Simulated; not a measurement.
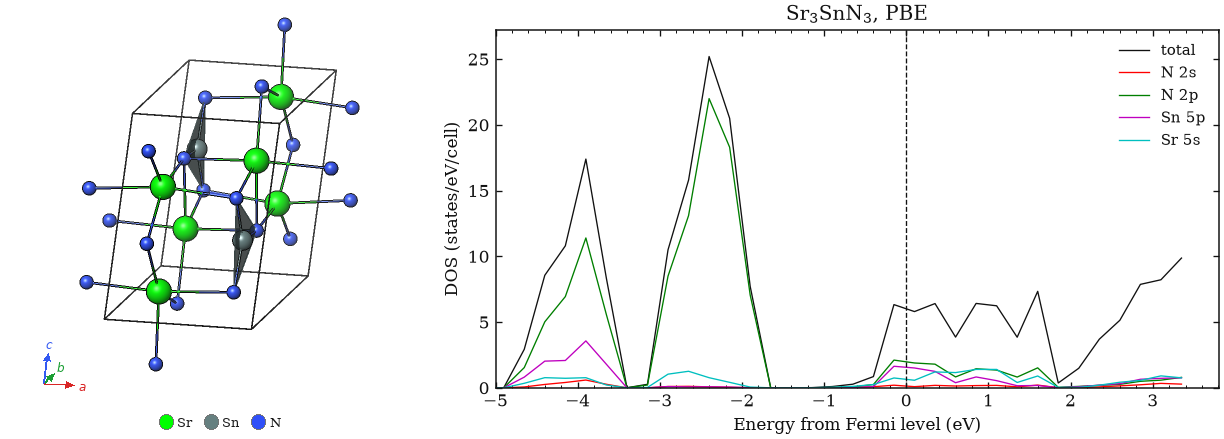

(Drawn from a calculation with the program.)

Density of states, beside the structure. Energies are counted from the Fermi level. The partial curves are projected on Löwdin-orthogonalised atomic shells; they sum to less than the total at higher energies, where shells without a projector contribute.

This input was run:

```
crystal:
  lattice:
    - [7.695098, -0.018287, 0.01214]
    - [-3.863386, 6.68391, -0.000734]
    - [0.00866, 0.004395, 5.486404]
  atoms:
    - { symbol: Sr, position: [0.35364, 0.285233, 0.252743] }
    - { symbol: Sr, position: [0.072193, 0.357935, 0.749774] }
    - { symbol: Sr, position: [0.719368, 0.079861, 0.247259] }
    - { symbol: Sr, position: [0.646454, 0.721673, 0.750867] }
    - { symbol: Sr, position: [0.924429, 0.638358, 0.24129] }
    - { symbol: Sr, position: [0.291481, 0.92845, 0.751313] }
    - { symbol: Sn, position: [0.335367, 0.669951, 0.251448] }
    - { symbol: Sn, position: [0.669391, 0.336455, 0.752653] }
    - { symbol: "N", position: [0.089088, 0.401187, 0.254828] }
    - { symbol: "N", position: [0.690195, 0.093848, 0.752371] }
    - { symbol: "N", position: [0.607389, 0.696051, 0.254824] }
    - { symbol: "N", position: [0.90635, 0.595439, 0.746099] }
    - { symbol: "N", position: [0.305964, 0.905649, 0.25345] }
    - { symbol: "N", position: [0.400419, 0.309493, 0.753782] }
kpoints:
  mp_grid: { grid: [3, 3, 4], shift: [0.0, 0.0, 0.0] }
magnetization:
  spin_polarized: false
scf:
  occupations: { method: gaussian, width: 0.2796 }
  lower_state_search: "off"
  max_iter: 200
hamiltonian:
  pseudopotentials: { kind: paw }
  xc: pbe
basis:
  ecutwfc: 420
  fft_grid_basis: typed
output:
  forces: true
  stress: true
  eigenvalues: true
  bader: true
  populations: true
  elf: true
  write_potential: true
  volumetric_format: npy
  dos:
    e_range: [-12, 8]
    de: 0.05
    projected: { site_lists: { "N": ["N"], Sn: [Sn], Sr: [Sr] } }
checkpoint:
  read: saved_state
```

> What is the density of states at the Fermi level?

It is a metal. The density of states at the Fermi level is about 6.1 per eV and cell (mean within 0.25 eV), or 0.43 per atom.

> Where is the tallest peak in the window, and which states make it?

The tallest peak in the window is at −2.4 eV; by projected weight it is N 2p almost alone.

> Which states dominate at the Fermi level?

By projected weight, the states within 0.3 eV of the Fermi level are N 2p (45 %), Sn 5p (35 %) and Sr 5s (15 %); the projections cover about 75 % of the total there.

The structure was built from a prototype or by substitution, so it need not be a known phase. The atoms aren't at rest in this cell (largest force 3.5 eV/Å), so the relaxed material can differ. The cell is at 7 GPa in this functional.

Run time: the run behind this (14 atoms in its input) took 2.5 min on 2 threads (processor not recorded). The program was a development build.
